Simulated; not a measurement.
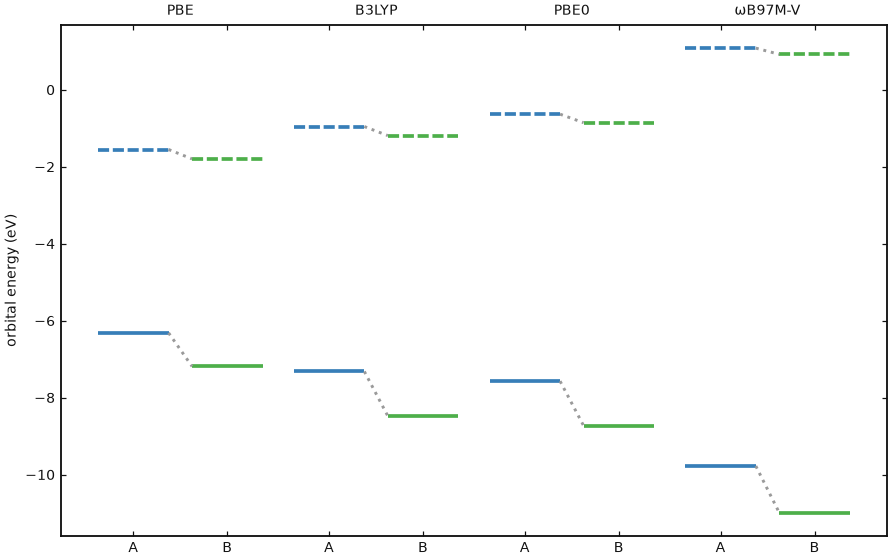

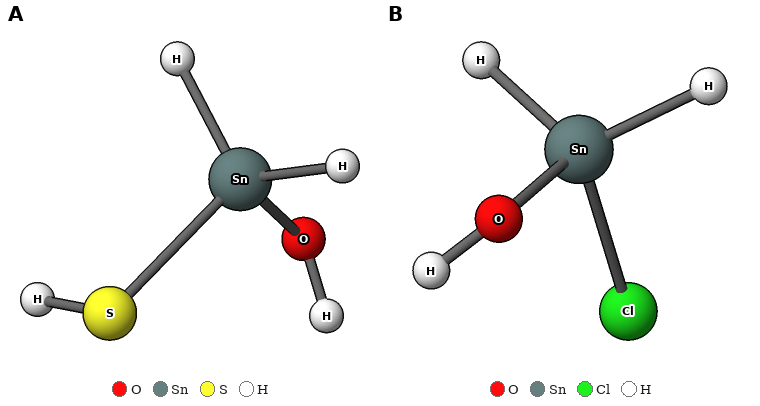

One change: A, SnH₄SO (SMILES [OH][SnH2][SH]), becomes B, SnH₃OCl (SMILES [OH][SnH2][Cl]). SH on Sn is replaced by Cl. HOMO (solid) and LUMO (dashed) computed in def2-TZVPP at PBE0-D4/def2-TZVP geometries, both minima by their frequencies, gas phase. Empty levels above zero depend strongly on the basis.

Question: What does the change do to HOMO and LUMO?

Answer: PBE: the HOMO falls by 0.87 eV, the LUMO falls by 0.24 eV, and the separation goes from 4.76 to 5.39 eV. B3LYP: the HOMO falls by 1.16 eV, the LUMO falls by 0.24 eV, and the separation goes from 6.36 to 7.29 eV. PBE0: the HOMO falls by 1.16 eV, the LUMO falls by 0.22 eV, and the separation goes from 6.94 to 7.87 eV. ωB97M-V: the HOMO falls by 1.22 eV, the LUMO falls by 0.16 eV, and the separation goes from 10.86 to 11.91 eV.

Question: Do the functionals agree on the effect?

Answer: They agree on the direction for both levels; the HOMO shift lies between −1.22 and −0.87 eV and the LUMO shift between −0.24 and −0.16 eV, while the separations themselves differ by up to 6.5 eV between functionals.

Note: core potentials past krypton; spin-orbit coupling is left out, and with Sn it can shift these values.
